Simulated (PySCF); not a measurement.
Xe³⁺: atomic calculation

- system: Xe³⁺, configuration 1s2 2s2 2p6 3s2 3p6 3d10 4s2 4p6 4d10 5s2 5p3, multiplicity 4.
- method: unrestricted LDA, aug-cc-pVDZ-PP with ECP28, scalar-relativistic core potential (PySCF)

### The input
```python
from pyscf import gto, scf, dft, mp, cc
mol = gto.M(atom="Xe 0 0 0", charge=3, spin=3, symmetry="D2h",
            basis="aug-cc-pVDZ-PP",
            ecp="aug-cc-pVDZ-PP")
mf = dft.UKS(mol, xc="LDA,VWN")
mf.irrep_nelec = {'Ag': (4, 4), 'B1g': (1, 1), 'B2g': (1, 1), 'B3g': (1, 1), 'B1u': (2, 1), 'B2u': (2, 1), 'B3u': (2, 1)}
mf.kernel()
```

The script is an equivalent of what the driver set up; the driver started from orbitals of its own, so the log can be shorter than this script's would be, and it computed the properties (radii, ⟨L²⟩, response) afterwards. It held the occupations shell by shell, which the script's counts by irreducible representation don't always enforce.

### Log (extracts)
```
damping factor = 0
level_shift factor = 0
DIIS = <class 'pyscf.scf.diis.CDIIS'>
diis_start_cycle = 1
diis_space = 10
diis_damp = 0
SCF conv_tol = 1e-09
SCF conv_tol_grad = None
number electrons alpha = 13  beta = 10
XC functionals = LDA,VWN
    P. A. M. Dirac.,  Math. Proc. Cambridge Philos. Soc. 26, 376 (1930)
    F. Bloch.,  Z. Phys. 57, 545 (1929)
    S. H. Vosko, L. Wilk, and M. Nusair.,  Can. J. Phys. 58, 1200 (1980)
cycle= 1 E= -326.526733330785  delta_E= -0.00624  |g|= 0.0213  |ddm|=  0.4
cycle= 2 E= -326.526813545498  delta_E= -8.02e-05  |g|= 0.00633  |ddm|= 0.0204
cycle= 3 E= -326.526822937837  delta_E= -9.39e-06  |g|= 0.000433  |ddm|= 0.0135
cycle= 4 E= -326.526823005721  delta_E= -6.79e-08  |g|= 1.15e-06  |ddm|= 0.00165
cycle= 5 E= -326.526823005722  delta_E= -4.55e-13  |g|= 5.36e-09  |ddm|= 5.45e-06
converged SCF energy = -326.526823005722  <S^2> = 3.7502268  2S+1 = 4.0001134
```

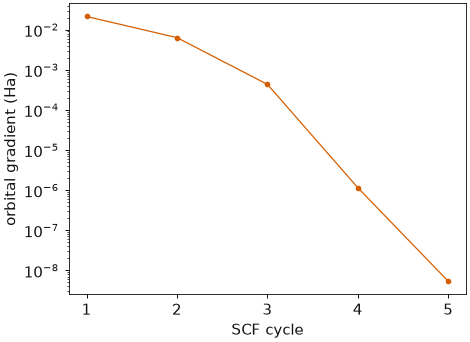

**Figure 1.** Convergence: orbital gradient against the SCF cycle. The residual falls at every step. It goes from 0.021 to 5.4×10⁻⁹ in 5 steps.

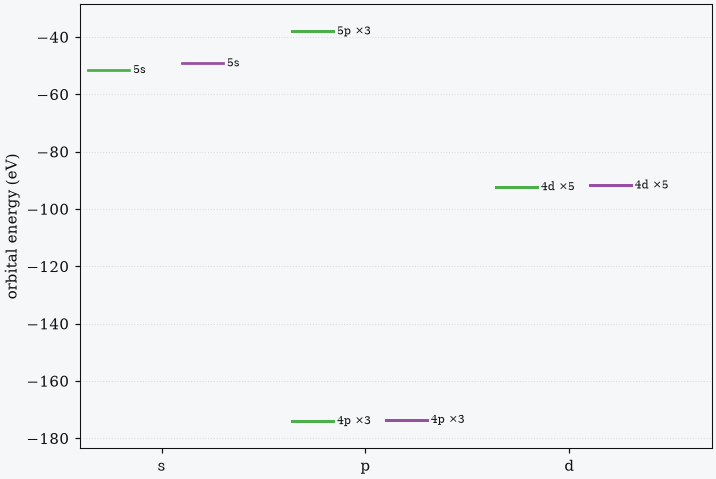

**Figure 2.** Orbital energies of the mean field, from the top down to −174.1 eV, by angular momentum, α spin at the left of each column and β at the right; ×n counts the orbitals under one label. The highest filled orbital is 5p α at −38.1 eV, the lowest empty one p β at −35.7 eV.

### Key numbers

- outcome: converged
- total energy (valence electrons, under a core potential): −326.526823 hartree
- ⟨S²⟩: 3.750
- SCF iterations: 5
- hardware: 1 CPU thread, shared host
